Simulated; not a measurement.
# TmH2W: what a guessed cell relaxes into

Where does this trial cell of TmH2W go when cell and atoms are let free?

Program: an electronic-structure code. Level of theory: DFT PBE, scalar-relativistic, plane waves, PAW; 4f electrons in the core of a trivalent norm-conserving potential. These are calculated values, not measurements.

1 further run of the same task is left out (it didn't finish). Runs told in other sessions of the task aren't counted.

## 1. The structure to begin with

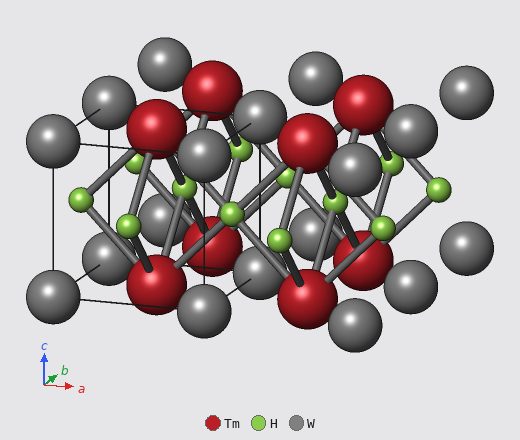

Start, viewed slightly off an axis; thulium red, hydrogen green, tungsten grey. 2×2×1 cells are drawn. Atoms on the faces are drawn again on the opposite ones.

Structure file:

```xyz
4
Lattice="3.7846 0.0000 0.0000 0.0000 3.7846 0.0000 0.0000 0.0000 3.7846" Properties=species:S:1:pos:R:3 pbc="T T T"
Tm    1.8923    1.8923    0.0000
H     0.0000    1.8923    1.8923
H     1.8923    0.0000    1.8923
W     0.0000    0.0000    0.0000
```

A structure generator made this guess: species swapped into a database cell of ZnCu2Ni (P4/mmm, No. 123), with Tm on the Zn sites, H on the Cu sites and W on the Ni sites. The dimensions are guesses.

## 2. Probe: one point on a coarse mesh

Contents of input.yaml:

```yaml
crystal:
  lattice:
    - [3.78463742, 0.0, 0.0]
    - [0.0, 3.78463742, 0.0]
    - [0.0, 0.0, 3.78463742]
  atoms:
    - { symbol: Tm, position: [0.5, 0.5, 0.0] }
    - { symbol: H, position: [0.0, 0.5, 0.5] }
    - { symbol: H, position: [0.5, 0.0, 0.5] }
    - { symbol: W, position: [0.0, 0.0, 0.0] }
basis:
  ecutwfc: 690
kpoints:
  mp_grid: { grid: [4, 4, 4] }
hamiltonian:
  xc: pbe
  pseudopotentials:
    kind: paw
    paw: { Tm: "pseudopotentials/pbe/nc/lanthanide_3plus/Tm.nc.paw" }
scf:
  occupations: { method: gaussian, width: 0.1 }
  lower_state_search: "off"
output:
  forces: true
  stress: true
  eigenvalues: true
```

Started as:

```
> dft run input.yaml --threads 1 --pin off --max-ram 2560MiB --backend cpu --events-out ev --progress --plain --runs-dir out
```

The program printed, shortened:

```text
Warning: RAYON_NUM_THREADS=1 ignored (pool sized by the plan → 1); use --threads N
Tm: read from a norm-conserving record beside PAW files; such a site has no one-centre terms, and under a hybrid no exact exchange with its core (scaled_semilocal), whatever hamiltonian.pseudopotentials.frozen_core_exchange says
[...]
Pseudopotentials: kind: paw
Pseudopotential: Tm, nc, valence charge 11, recommended cutoff 680.284656 eV (normal), <dir>
Pseudopotential: H, paw, valence charge 1, recommended cutoff 420 eV (normal), H.paw
Pseudopotential: W, paw, valence charge 14, recommended cutoff 420 eV (normal), W.paw
Functional definition: PBE
[...]
Crystal: 4 atoms, lattice volume = 54.209 Å³
[...]
Entropy (-TS):   -0.026388 eV (-6.597 meV/atom)
Fermi energy:    12.189220 eV
[...]
--- Forces (eV/Å), atoms counted from 1 ---
  atom   1  Tm    -0.00000000    -0.00000000     0.00000000
  atom   2  H      0.00000000     0.00000000     0.00000000
  atom   3  H      0.00000000    -0.00000000     0.00000000
  atom   4  W     -0.00000000    -0.00000000     0.00000000
[...]
--- Stress (GPa, compression-positive) ---
       12.036318       0.000000       0.000000
        0.000000      12.036318       0.000000
        0.000000       0.000000     -25.222370
  P = ⅓ Tr σ = -0.3832 GPa (-3.832 kbar)
--- Band table (eV; the first three rows and the last of 18) ---
  k-point 0: bands = ["-61.4709", "-39.5625", "-25.8011", "-25.8011", "-25.7602", "-12.5400", "-12.4214", "-12.4214", "3.8907", "7.1474", "9.4016", "9.7487", "12.1917", "12.1917", "13.6211", "13.6395", "17.3730", "17.5923"]
[...]
```

Wall time 7.4 s (1 thread of AMD EPYC (Zen 3), shared host); peak memory 0.36 GiB.

Read-out: pressure -0.4 GPa, largest force 0.00 eV/Å, gap on this mesh none (metal). The relaxation goes to the converged mesh at once.

[end of part 1 of 3]
